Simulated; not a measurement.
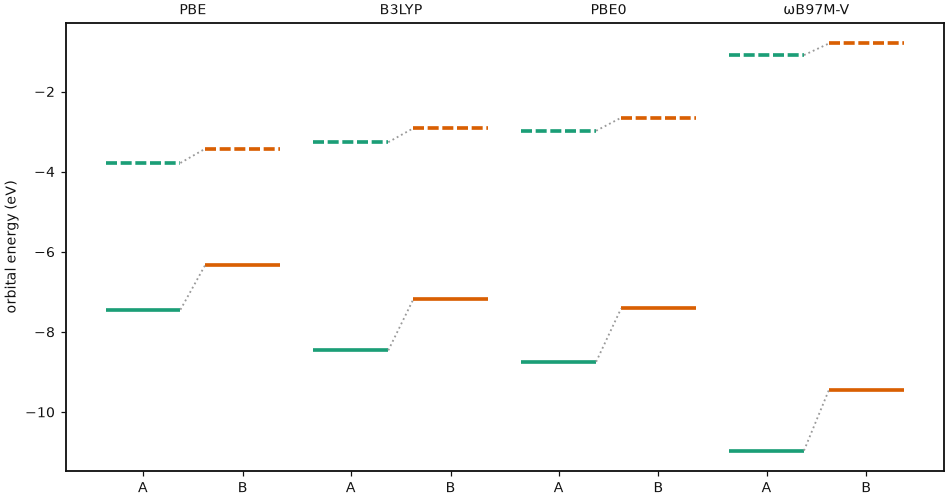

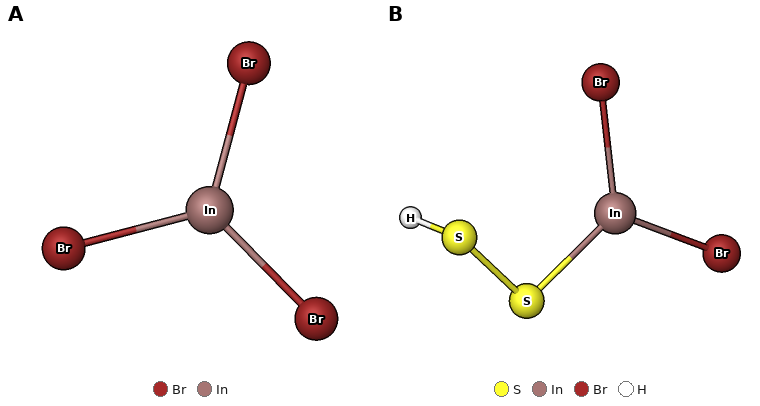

One change: A, InBr₃ (SMILES [Br][In]([Br])[Br]), becomes B, InHS₂Br₂ (SMILES S[S][In]([Br])[Br]). Br on In is replaced by HS₂. HOMO (solid) and LUMO (dashed) computed in def2-TZVPP at PBE0-D4/def2-TZVP geometries, both minima by their frequencies, gas phase.

**What does the change do to HOMO and LUMO?**

PBE: the HOMO rises by 1.12 eV, the LUMO rises by 0.36 eV, and the separation goes from 3.66 to 2.90 eV. B3LYP: the HOMO rises by 1.27 eV, the LUMO rises by 0.35 eV, and the separation goes from 5.20 to 4.27 eV. PBE0: the HOMO rises by 1.33 eV, the LUMO rises by 0.33 eV, and the separation goes from 5.77 to 4.76 eV. ωB97M-V: the HOMO rises by 1.52 eV, the LUMO rises by 0.29 eV, and the separation goes from 9.87 to 8.65 eV.

**Do the functionals agree on the effect?**

They agree on the direction for both levels; the HOMO shift lies between 1.12 and 1.52 eV and the LUMO shift between 0.29 and 0.36 eV, while the separations themselves differ by up to 6.2 eV between functionals.

Known limits of this run: core potentials past krypton; spin-orbit coupling is left out, and with In it can shift these values; one conformer of each flexible molecule.
